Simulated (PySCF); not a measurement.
## Electronic structure of C$_{2}$H$_{9}$FSSi$_{2}$ in real space

```yaml
atoms:
  - { symbol: C, position_ang: [3.2081, 0.1130, 0.9480] }
  - { symbol: Si, position_ang: [1.6409, -0.6262, 0.1971] }
  - { symbol: S, position_ang: [0.0194, 0.5439, 1.0234] }
  - { symbol: Si, position_ang: [-1.6988, -0.3203, 0.0950] }
  - { symbol: C, position_ang: [-3.1492, 0.8699, 0.2510] }
  - { symbol: F, position_ang: [-1.3668, -0.5265, -1.4749] }
  - { symbol: H, position_ang: [4.0805, -0.4672, 0.6649] }
  - { symbol: H, position_ang: [3.1517, 0.1308, 2.0326] }
  - { symbol: H, position_ang: [3.3613, 1.1349, 0.6125] }
  - { symbol: H, position_ang: [1.5994, -0.5028, -1.2557] }
  - { symbol: H, position_ang: [1.4188, -2.0115, 0.6111] }
  - { symbol: H, position_ang: [-1.9224, -1.6770, 0.5591] }
  - { symbol: H, position_ang: [-2.9180, 1.8301, -0.2026] }
  - { symbol: H, position_ang: [-4.0270, 0.4665, -0.2444] }
  - { symbol: H, position_ang: [-3.4022, 1.0503, 1.2904] }
```

Geometry: GFN2-xTB.

Method: PBE0/pcSseg-1, SCF density, gas phase, non-relativistic in PySCF.

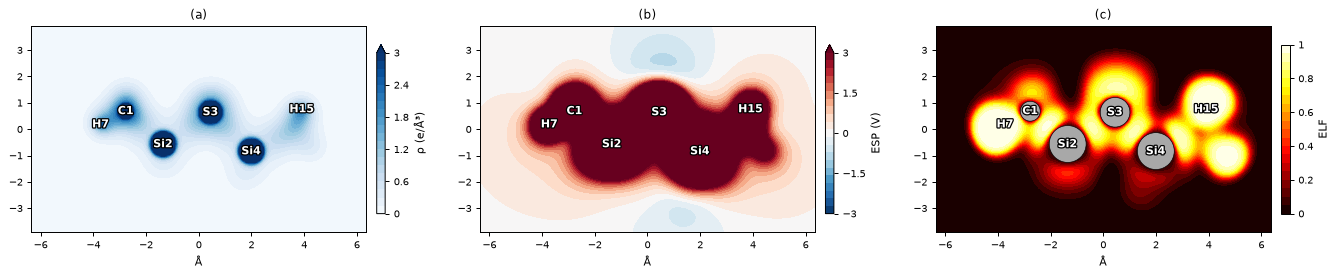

Figure 1. (a) electron density; (b) electrostatic potential; (c) electron localisation function on the plane of atoms Si2, S3 and Si4. Grey discs cover the atomic cores in the ELF map.

**What do the fields say about this system?**

The plane passes through C, Si, S and H nuclei. C–Si (1.89 Å): the density is about 0.93 e/Å³ at the midpoint; the ELF peaks at about 0.95 between the atoms, as expected for a covalent bond. Si–S (2.14 Å): ρ at the midpoint is about 0.85 e/Å³; the ELF peaks at about 0.90 between the atoms (a covalent bond). C–H (1.09 Å): ρ is about 1.9 e/Å³ halfway; the ELF climbs to about 1 towards the hydrogen, as it does in any bond to H (a covalent bond by its length). The ELF also peaks beside S3, away from the bonds: lone-pair regions. In this plane, outside the dense part of the molecule, the potential is most negative (−0.8 V) near S3.

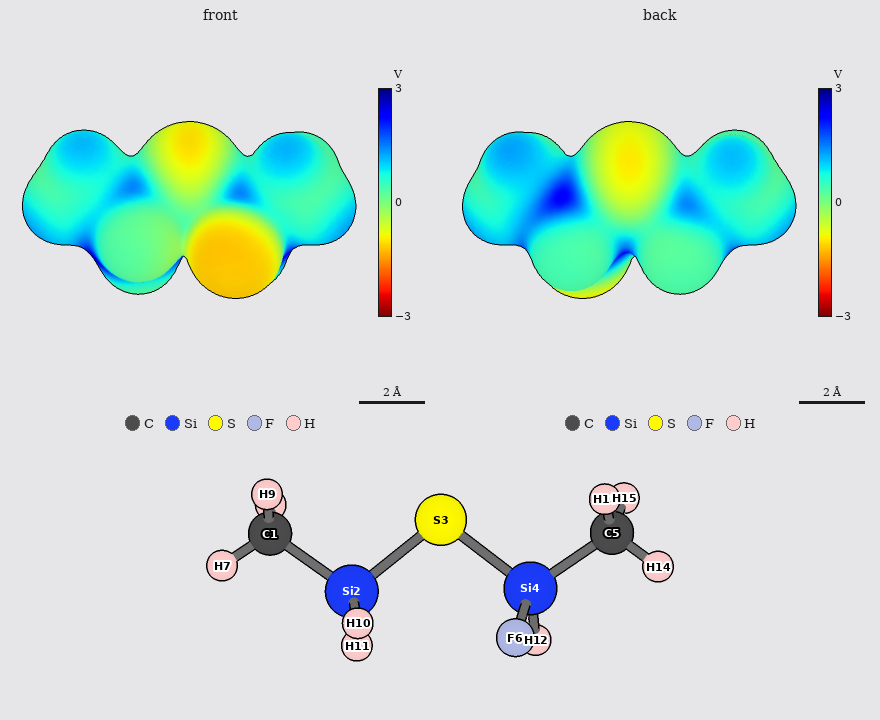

Figure 2. The molecular electrostatic potential painted on the density surface at 0.004 e/bohr³, seen from the front and from behind; the colour scale runs from red (negative) to blue (positive). The bare structure is drawn below in the same view.

**Which sites attract a positive test charge, and which a negative one?**

A positive charge is drawn to the negative regions and a negative charge to the positive ones. The most negative region (about −1.2 V) lies over F6, the most positive (about +2.2 V) over Si2 and Si4.

**How polar is the molecule by this calculation?**

Its dipole moment is 0.72 D.

Run time: the PBE0/pcSseg-1 NMR shielding run behind this (15 atoms in its input) took 46 s of wall time on one thread of Arm Neoverse N1, with a peak memory of 0.75 GiB. The host was shared with other jobs, which can slow a run.
